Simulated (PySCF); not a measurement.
# C₂H₁₁FN₂Si₂: what the fields show

Input

```
{"job": {"kind": "nmr", "xc": "PBE0", "basis": "pcSseg-1"}, "charge": 0, "multiplicity": 1}
N     -2.851013     0.005809     0.784747
C     -2.471045     0.400639    -0.557763
C     -1.017785     0.863127    -0.712756
Si     0.235923    -0.455263    -0.170331
N      1.792911     0.088685    -0.691076
Si     3.309590    -0.673997    -0.430181
F      4.372978     0.318941    -1.116738
H     -2.634365     0.752026     1.437541
H     -2.324951    -0.811663     1.071975
H     -2.655293    -0.453777    -1.213799
H     -3.150514     1.205664    -0.858410
H     -0.876436     1.774445    -0.125618
H     -0.852190     1.138509    -1.756046
H     -0.078152    -1.761006    -0.768553
H      0.298854    -0.608041     1.290512
H      1.815785     0.885141    -1.306770
H      3.436678    -1.938998    -1.136172
H      3.640266    -0.723925     0.983021
```

Launched as:

```sh
OMP_NUM_THREADS=1 python probes_run.py task.json out
```

Geometry: GFN2-xTB.

Method: PySCF, PBE0/pcSseg-1, SCF density, gas phase, non-relativistic.

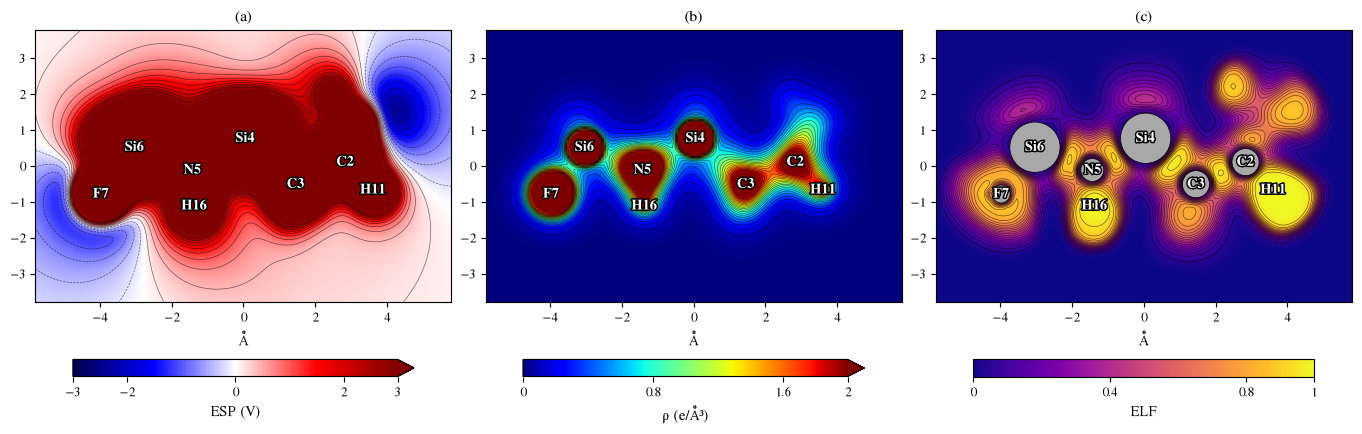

Figure 1. (a) molecular electrostatic potential; (b) total electron density; (c) electron localisation function on the plane of atoms Si4, N5 and Si6. Grey discs cover the atomic cores in the ELF map.

Question: Read the bonding off the picture.

Answer: Atoms in the plane: C, Si, N, F and H. C–C (1.53 Å): the density is about 1.6 e/Å³ at the midpoint; the ELF peaks at about 0.95 between the atoms: a covalent bond. Si–F (1.61 Å): ρ at the midpoint is about 1.1 e/Å³; the ELF peaks at about 0.85 in the valence shell of F, 0.6 Å from its nucleus, and is about 0.55 at the midpoint. Si–N (1.72 Å): the density is about 1.1 e/Å³ at the midpoint; the ELF peaks at about 0.90 between the atoms: a shared but strongly polarised pair. C–Si (1.90 Å): ρ is about 0.93 e/Å³ halfway; the ELF peaks at about 0.95 between the atoms (a shared electron pair). N–H (1.01 Å): ρ at the midpoint is about 2.8 e/Å³; the ELF climbs to about 1 towards the hydrogen, as it does in any bond to H (a covalent bond by its length). The ELF also peaks beside F7, away from the bonds: lone-pair regions. In this plane, outside the dense part of the molecule, the potential is most negative (−2.4 V) near N1, which lies off the plane.

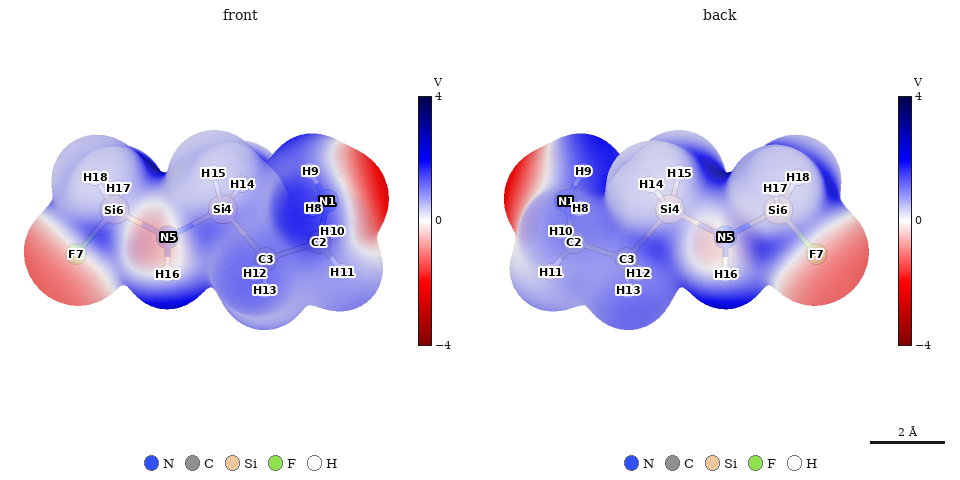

Figure 2. The electrostatic potential painted on the density surface at 0.004 e/bohr³, seen from the front and from behind; red is negative and blue positive.

Question: Which sites attract a positive test charge, and which a negative one?

Answer: A positive charge is drawn to the negative regions and a negative charge to the positive ones. The most negative region (about −2.1 V) lies over N1, the most positive (about +3.2 V) over Si6. N1 is a likely acceptor of a hydrogen bond.

Question: How polar is the molecule by this calculation?

Answer: Its dipole moment is 0.62 D.

Run time: the PBE0/pcSseg-1 NMR shielding run behind this (18 atoms in its input) took 65 s of wall time on one thread of Arm Neoverse N1, with a peak memory of 0.84 GiB. The host was shared with other jobs.
